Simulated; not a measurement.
**GePb15Se16: gaps at several levels of theory**

Aim: the band edges of GePb15Se16 at several levels of theory, all at one geometry, and what each level costs.

Method: DFT PBEsol, scalar-relativistic, plane waves, PAW.

That is the level of the relaxation; later steps name their own.

### 1 The starting structure

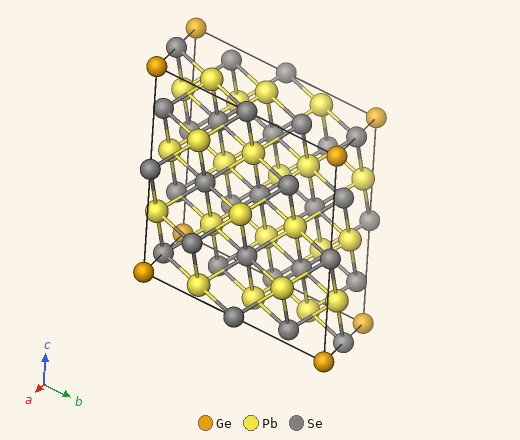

The starting structure, seen slightly off an axis (germanium amber, lead yellow, selenium grey). Atoms on the faces are drawn again on the opposite ones.

Structure file:

```
CELL_PARAMETERS angstrom
-6.08978 6.08978 -6.08978
-6.08978 -6.08978 6.08978
6.08978 6.08978 6.08978
ATOMIC_POSITIONS crystal
Ge 0.00000 0.00000 0.00000
Pb 0.75000 0.25000 0.00000
Pb 0.75000 0.00000 0.25000
Pb 0.50000 0.50000 0.00000
Pb 0.50000 0.25000 0.25000
Pb 0.50000 0.00000 0.50000
Pb 0.25000 0.75000 0.00000
Pb 0.25000 0.50000 0.25000
Pb 0.25000 0.25000 0.50000
Pb 0.25000 0.00000 0.75000
Pb 0.00000 0.75000 0.25000
Pb 0.00000 0.50000 0.50000
Pb 0.00000 0.25000 0.75000
Pb 0.75000 0.75000 0.50000
Pb 0.75000 0.50000 0.75000
Pb 0.50000 0.75000 0.75000
Se 0.00000 0.00000 0.50000
Se 0.75000 0.25000 0.50000
Se 0.75000 0.00000 0.75000
Se 0.50000 0.50000 0.50000
Se 0.50000 0.25000 0.75000
Se 0.50000 0.00000 0.00000
Se 0.25000 0.75000 0.50000
Se 0.25000 0.50000 0.75000
Se 0.25000 0.25000 0.00000
Se 0.25000 0.00000 0.25000
Se 0.00000 0.75000 0.75000
Se 0.00000 0.50000 0.00000
Se 0.00000 0.25000 0.25000
Se 0.75000 0.75000 0.00000
Se 0.75000 0.50000 0.25000
Se 0.50000 0.75000 0.25000
```

### 2 Quick check of gap, pressure and forces

Contents of input.yaml:

```yaml
crystal:
  lattice:
    - [-6.08977546, 6.08977546, -6.08977546]
    - [-6.08977546, -6.08977546, 6.08977546]
    - [6.08977546, 6.08977546, 6.08977546]
  atoms:
    - { symbol: Ge, position: [0.0, 0.0, 0.0] }
    - { symbol: Pb, position: [0.75, 0.25, 0.0] }
    - { symbol: Pb, position: [0.75, 0.0, 0.25] }
    - { symbol: Pb, position: [0.5, 0.5, 0.0] }
    - { symbol: Pb, position: [0.5, 0.25, 0.25] }
    - { symbol: Pb, position: [0.5, 0.0, 0.5] }
    - { symbol: Pb, position: [0.25, 0.75, 0.0] }
    - { symbol: Pb, position: [0.25, 0.5, 0.25] }
    - { symbol: Pb, position: [0.25, 0.25, 0.5] }
    - { symbol: Pb, position: [0.25, 0.0, 0.75] }
    - { symbol: Pb, position: [0.0, 0.75, 0.25] }
    - { symbol: Pb, position: [0.0, 0.5, 0.5] }
    - { symbol: Pb, position: [0.0, 0.25, 0.75] }
    - { symbol: Pb, position: [0.75, 0.75, 0.5] }
    - { symbol: Pb, position: [0.75, 0.5, 0.75] }
    - { symbol: Pb, position: [0.5, 0.75, 0.75] }
    - { symbol: Se, position: [0.0, 0.0, 0.5] }
    - { symbol: Se, position: [0.75, 0.25, 0.5] }
    - { symbol: Se, position: [0.75, 0.0, 0.75] }
    - { symbol: Se, position: [0.5, 0.5, 0.5] }
    - { symbol: Se, position: [0.5, 0.25, 0.75] }
    - { symbol: Se, position: [0.5, 0.0, 0.0] }
    - { symbol: Se, position: [0.25, 0.75, 0.5] }
    - { symbol: Se, position: [0.25, 0.5, 0.75] }
    - { symbol: Se, position: [0.25, 0.25, 0.0] }
    - { symbol: Se, position: [0.25, 0.0, 0.25] }
    - { symbol: Se, position: [0.0, 0.75, 0.75] }
    - { symbol: Se, position: [0.0, 0.5, 0.0] }
    - { symbol: Se, position: [0.0, 0.25, 0.25] }
    - { symbol: Se, position: [0.75, 0.75, 0.0] }
    - { symbol: Se, position: [0.75, 0.5, 0.25] }
    - { symbol: Se, position: [0.5, 0.75, 0.25] }
basis:
  ecutwfc: 420
kpoints:
  mp_grid: { grid: [2, 2, 2] }
hamiltonian:
  xc: pbesol
scf:
  occupations: { method: gaussian, width: 0.1 }
output:
  forces: true
  stress: true
  eigenvalues: true
```

Launch:

```bash
> dft run input.yaml --threads 8 --pin off --max-ram 22528MiB --backend cpu --events-out ev --progress --plain --runs-dir out
```

Output (excerpt; [...] marks lines left out):

```text
[...]
SCF converged after 7 iterations
Free energy (F): -267380.621054 eV
[...]
E sigma→0 (E₀):  -267380.604508 eV
Entropy (-TS):   -0.033092 eV (-1.034 meV/atom)
Fermi energy:    9.017750 eV
[...]
--- Forces (eV/Å), atoms counted from 1 ---
  atom   1  Ge    -0.00000000    -0.00000000    -0.00000000
  atom   2  Pb    -0.00000000     0.03503542    -0.03503542
  atom   3  Pb    -0.03503542     0.00000000    -0.03503542
  atom   4  Pb    -0.00000000    -0.00000000    -0.00000000
  atom   5  Pb     0.03503542    -0.03503542    -0.00000000
  atom   6  Pb    -0.00000000     0.00000000     0.00000000
  atom   7  Pb     0.00000000    -0.03503542     0.03503542
  atom   8  Pb     0.03503542     0.00000000    -0.03503542
[...]
--- Stress (GPa, compression-positive) ---
       -0.306131      -0.000000      -0.000000
       -0.000000      -0.306131      -0.000000
        0.000000       0.000000      -0.306131
  P = ⅓ Tr σ = -0.3061 GPa (-3.061 kbar)
--- Band table (eV) ---
[...]
```

It took 2.9 s on 8 threads of AMD EPYC 9R45 (Zen 5), shared host; peak memory 3.6 GiB.

From the probe: pressure -0.3 GPa, largest force 0.47 eV/Å, gap on this mesh 0.12 eV. The gap decides the next run's mesh: 4×4×4 points and a smearing of 0.01 eV.

[end of part 1 of 3]
